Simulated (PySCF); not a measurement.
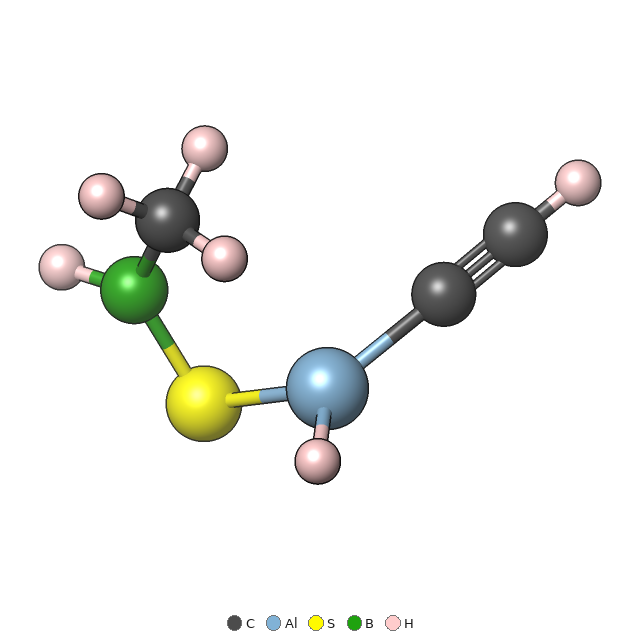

The geometry was computed by an optimisation with GFN2-xTB. No frequency run is at hand to confirm it as a minimum. Properties computed with CAM-B3LYP/def2-SVPD, gas phase (PySCF 2.14.0). Excitations: vertical, linear response.

Computed properties:

The species is C3H6AlBS (`C#[C][AlH][S]BC`).
- dipole moment: 1.86 D
- HOMO energy (Kohn–Sham orbital): −9.14 eV
- LUMO energy (Kohn–Sham orbital): −0.77 eV
- HOMO–LUMO gap: 8.38 eV
- mean static polarisability: 92.5 bohr³
- lowest vertical singlet excitation: 5.08 eV
- its oscillator strength: 0.001
- brightest of the 8 lowest singlets: 6.26 eV
- its oscillator strength: 0.10

The geometry is semi-empirical. Around Al, B such bond lengths and angles can be off by a tenth of an ångström or more and by several degrees, and values that hang on the shape move with them.

Timing: the TDDFT CAM-B3LYP/def2-SVPD run behind this (12 atoms in its input) took 41 s of wall time on one thread of Arm Neoverse N1, with a peak memory of 0.77 GiB. The host was shared, so the time is rough.
